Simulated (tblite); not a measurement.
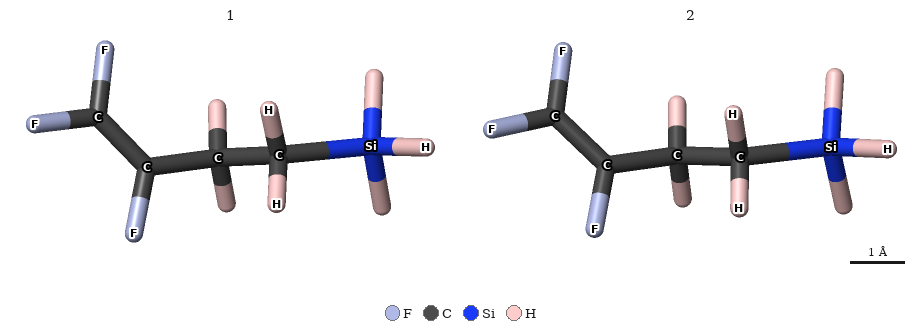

Two geometries of C4H7F3Si, drawn at one scale. One is the start of a relaxation, the other its converged end. Style: stick. Shown at a tilt.

All numbers below come from GFN2-xTB geometry optimisation, gas phase (tblite). 

Which one is relaxed?

Structure 1 is the relaxed one. After 73 geometry steps the energy has fallen by 16.9 kJ/mol. An F atom moves most after the best rigid fit: 0.22 Å. Largest moves by element: F 0.22 Å, H 0.12 Å, C 0.10 Å, Si 0.02 Å. Among the contacts that change: C–Si 1.866 → 1.907 Å, C–F 1.354 → 1.327 Å, H–Si 1.489 → 1.464 Å, C–C 1.508 → 1.493 Å. Among the angles between lasting bonds that change: F–C–F 118.6° → 110.6°, F–C–C 120.4° → 126.5°, H–C–H 106.0° → 109.0°.

Time and hardware: the GFN2-xTB geometry optimisation behind this (15 atoms in its input) took 0.32 s on one thread of Intel Xeon 6975P-C, with a peak memory of 0.18 GiB. The host was shared with other jobs.
